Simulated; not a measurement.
# Atomic motion in the optical modes of Zr₂CO₂

A single layer of Zr₂CO₂ with a hexagonal cell, 4.6 Å from its lowest to its highest nuclei. Drawn are two of the zone-centre modes. The arrows give direction and relative size of each atom's displacement. Modes computed with PBEsol by linear response (a plane-wave cutoff of 420 eV and 12 × 12 × 1 k-points).

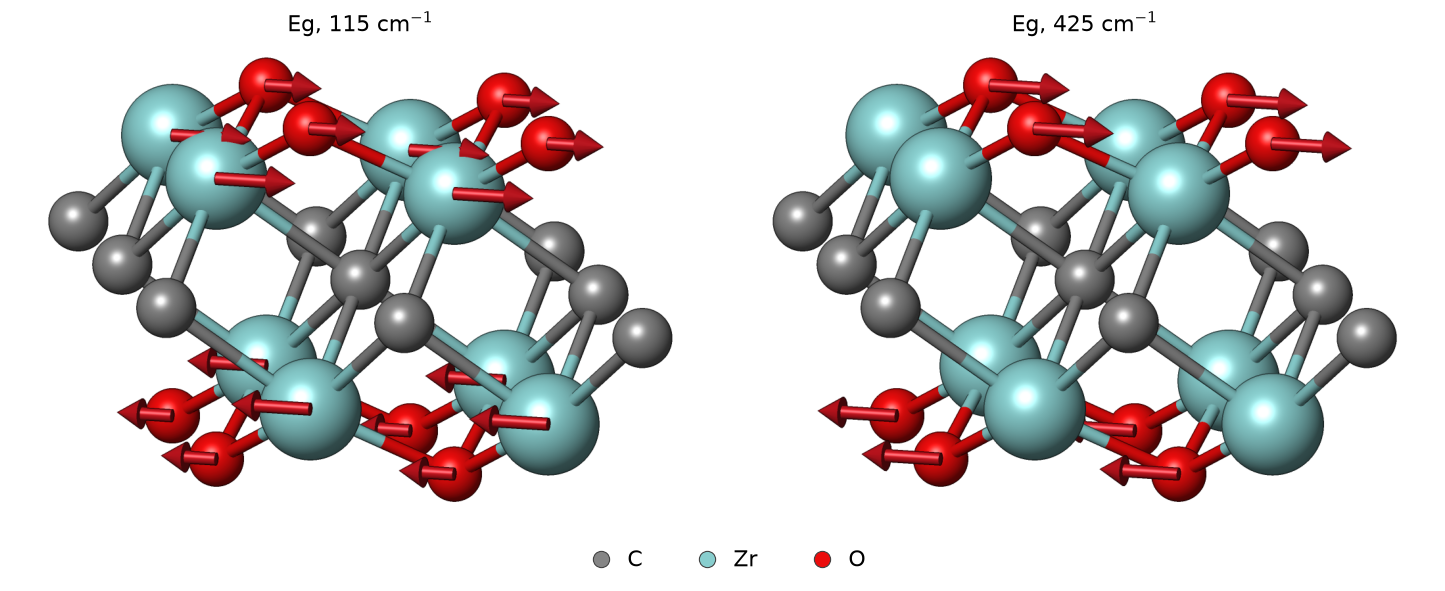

- The Eg mode at 115 cm⁻¹ is twofold, so the motion can also point elsewhere; in it only Zr and O atoms move. It is seen in Raman scattering.
- The Eg mode at 425 cm⁻¹ is twofold, so the motion can also point elsewhere; in it O has 92 % of the kinetic energy. It is seen in Raman scattering.

Cost of the run (DFPT phonons and Raman tensors, PBEsol, Zr2CO2, 5 atoms, k-mesh 12×12×1, cutoff 420 eV): 18 min of wall time on 4 threads of Arm Neoverse V2, shared host.
